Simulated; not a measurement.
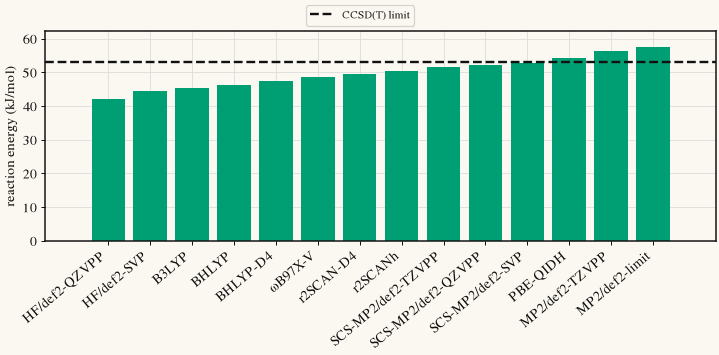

Electronic reaction energy of C₃H₇F (CCCF) + CH₂F₂O (OC(F)F) → C₂H₄F₂O (COC(F)F) + C₂H₅F (CCF) (SMILES in brackets) at several levels (functionals in def2-TZVPP unless a basis is named), isolated molecules at PBE0-D4 triple-zeta geometries, minima by their frequencies, no zero-point or thermal terms. The line is frozen-core CCSD(T) at the basis limit (MP2 extrapolated from triple and quadruple zeta, plus CCSD(T) less MP2 in a smaller set). PBE-QIDH holds a correlation term that converges slowly with the basis, so part of the distance to the limit is basis error. No dispersion term is added to B3LYP, BHLYP, r2SCANh and PBE-QIDH. The distance of HF/def2-SVP, SCS-MP2/def2-TZVPP, SCS-MP2/def2-QZVPP, SCS-MP2/def2-SVP and MP2/def2-TZVPP to the limit includes basis error.

**What range do the values span, the line included?**

From 42.1 kJ/mol (HF/def2-QZVPP) to 57.6 kJ/mol (MP2/def2-limit).

**Give the values.**

```
             level  kJ/mol  less CCSD(T) limit
     HF/def2-QZVPP    42.1               −11.0
       HF/def2-SVP    44.5                −8.6
             B3LYP    45.3                −7.8
             BHLYP    46.3                −6.8
          BHLYP-D4    47.3                −5.8
           ωB97X-V    48.7                −4.3
         r2SCAN-D4    49.5                −3.6
           r2SCANh    50.3                −2.8
SCS-MP2/def2-TZVPP    51.6                −1.5
SCS-MP2/def2-QZVPP    52.3                −0.8
  SCS-MP2/def2-SVP    52.7                −0.4
          PBE-QIDH    54.4                 1.3
    MP2/def2-TZVPP    56.3                 3.2
    MP2/def2-limit    57.6                 4.5
     CCSD(T) limit    53.1                 0.0
```

Known limits of this run: one conformer of each flexible molecule.
